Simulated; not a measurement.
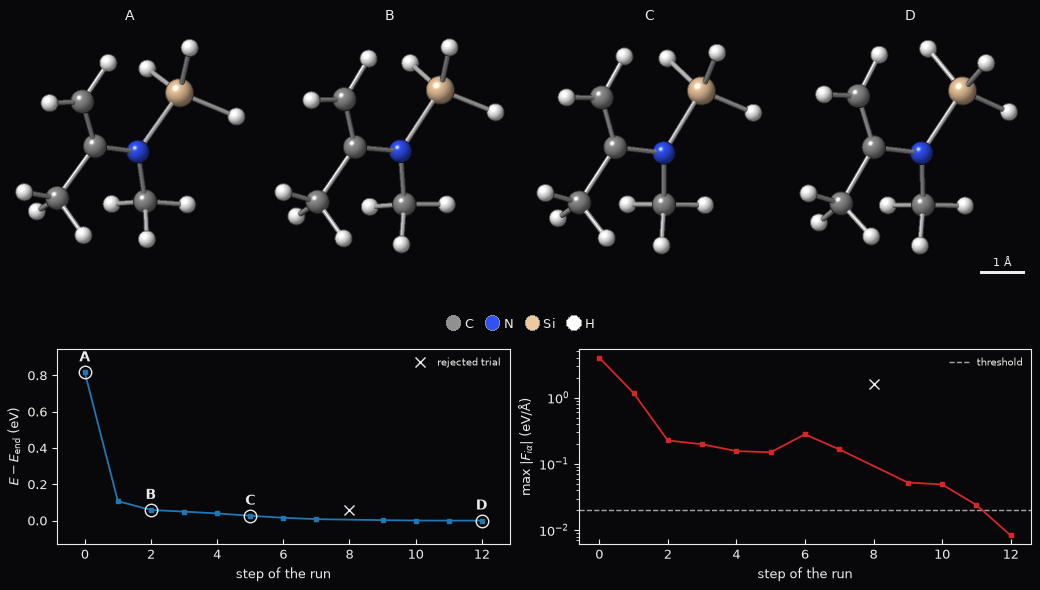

Frames of a relaxation of C4H11NSi, marked on the history of the run. Style: ball-and-stick. Shown from a free direction.

The run was meant to prepare an end point of a later path (hydrogen shift) calculation, from a guessed geometry; whether the relaxed structure still is that end point isn't judged here.

Method: RKS revPBE/STO-3G. Set-up: no spin polarisation; force threshold 0.02 eV/Å; at most 50 steps.

> What happens along the run?

The energy falls by 0.816 eV in 11 accepted moves (12 points after the start). The largest force component goes from 4 to 0.0083 eV/Å. The line search rejected the trial step at point 8 of the run, counted from 0. An H atom moves most after the best rigid fit: 0.74 Å. Largest moves by element: H 0.74 Å, C 0.37 Å, Si 0.20 Å, N 0.09 Å. Some distances before and after: C–H 1.034 → 1.098 Å, C–N 1.439 → 1.502 Å, C–N 1.392 → 1.445 Å, C–C 1.496 → 1.549 Å. Bond angles that change, for instance: C–N–Si 108.8° → 118.0°, C–C–N 130.8° → 123.2°, N–C–H 115.7° → 108.9°. Cost: 58 s on 1 thread of Arm Neoverse V1, with other jobs on the host, peak memory 0.13 GiB. From step 0 to 2: an H atom moves most (0.18 Å), energy −0.758 eV. From step 2 to 5: an H atom moves most (0.25 Å), energy −0.032 eV. From step 5 to 12: an H atom moves most (0.38 Å), energy −0.027 eV.

Limits of the set-up: STO-3G is a minimal basis, so the numbers are rough.
